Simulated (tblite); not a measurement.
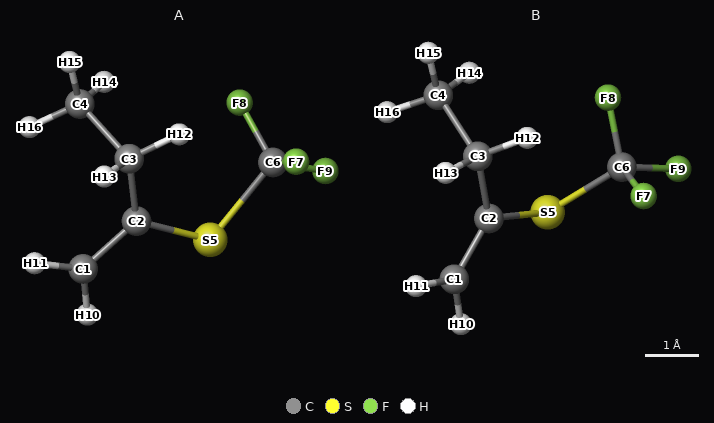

Two geometries of C5H7F3S (charge +1, multiplicity 2), drawn at one scale. One is the start of a relaxation, the other its converged end. A ball-and-stick model, seen at a tilt.

Computed with GFN2-xTB geometry optimisation, gas phase (tblite). 

> Which geometry has the lower energy?

Structure A is the relaxed one. The atom that moves furthest after the best rigid fit is S5 (0.79 Å). By element the largest moves are S 0.79 Å, H 0.77 Å, F 0.68 Å, C 0.38 Å. Among the contacts that change: S5–C6 1.782 → 1.902 Å, C6–F9 1.361 → 1.307 Å, C6–F8 1.362 → 1.320 Å, C2–C3 1.522 → 1.485 Å. Bond angles that change, for instance: S5–C6–F9 111.5° → 106.9°, C1–C2–S5 118.3° → 113.9°, C3–C2–S5 120.6° → 125.0°. Groups turn about C2–S5 by about 45°, C2–C3 by about 35°. The energy falls by 0.365 eV in 77 geometry steps. Cost: 0.66 s on 1 thread of AMD EPYC 7B13, with other jobs on the host.
